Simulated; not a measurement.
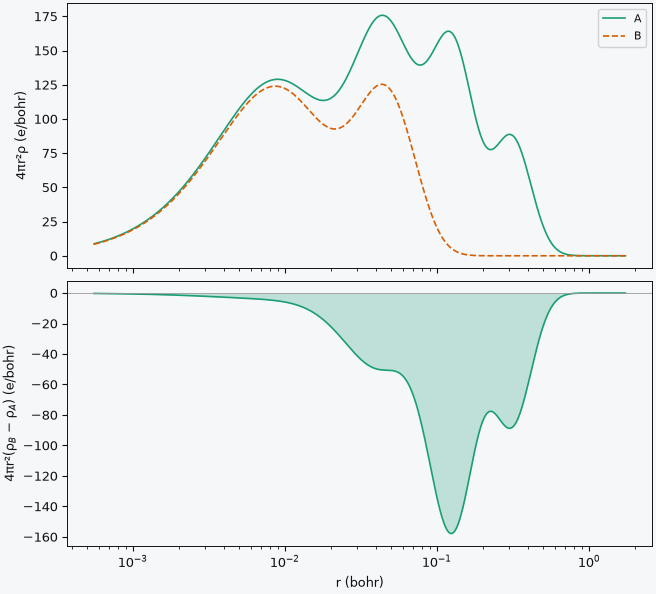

Two charge states of thorium were computed: Th⁴¹⁺ in [Kr] 4d10 4f3 (high spin); Th⁸¹⁺ in [He] 2s2 2p5 (high spin). Computed with the in-house radial solver: scalar-relativistic Kohn-Sham, PBEsol, spin-polarised, spherical densities, finite nucleus.

The plot shows both radial densities and the radial density of run B less that of run A; on the logarithmic r axis, areas aren't charges.

> Which run is A and which is B? Where does the charge move?

A is Th⁴¹⁺ in [Kr] 4d10 4f3 (high spin); B is Th⁸¹⁺ in [He] 2s2 2p5 (high spin). B holds hardly more charge than A anywhere and 40 electrons fewer where it is negative (most at r = 0.12 bohr), a net change of −40. The energy of B less that of A is 249.0 keV.

Run times: of two timed runs behind this, the shorter took 0.07 s of wall time and the longer 0.2 s, on one thread (processor not recorded).
